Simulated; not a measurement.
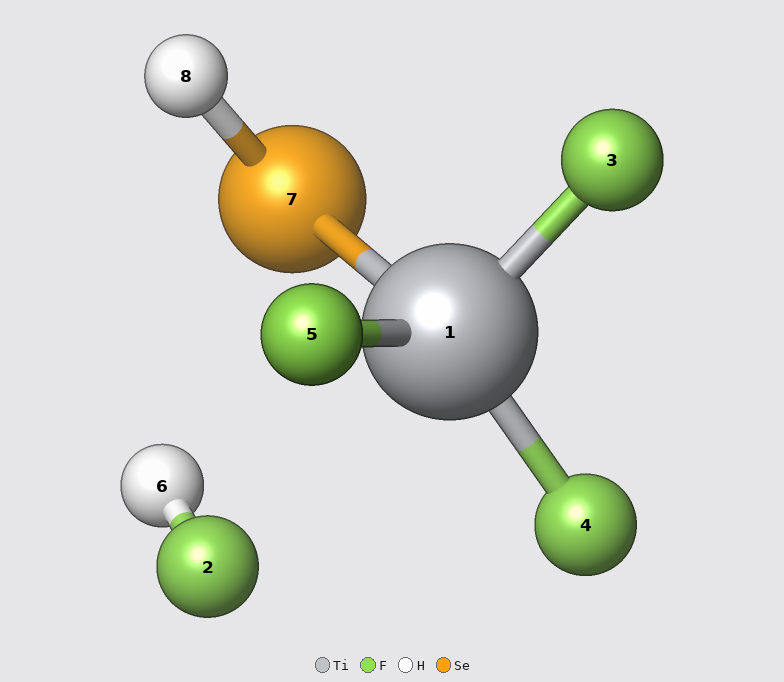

The species is neutral and a spin singlet. The geometry was computed by an optimisation with PBE0-D4/def2-TZVP.

List the bonds and their lengths.

```json
{"bond": "Ti1–F3", "length (Å)": "1.738"}
{"bond": "Ti1–F4", "length (Å)": "1.737"}
{"bond": "Ti1–F5", "length (Å)": "1.741"}
{"bond": "Ti1–Se7", "length (Å)": "2.481"}
{"bond": "F2–H6", "length (Å)": "0.942"}
{"bond": "Se7–H8", "length (Å)": "1.473"}
```

Cost: the PBE0-D4/def2-TZVP run behind this (8 atoms in its input) took 23 s on one NVIDIA H100 GPU, with 4 threads of AMD EPYC 7R13. The host and GPU were shared, and the program was a development build.
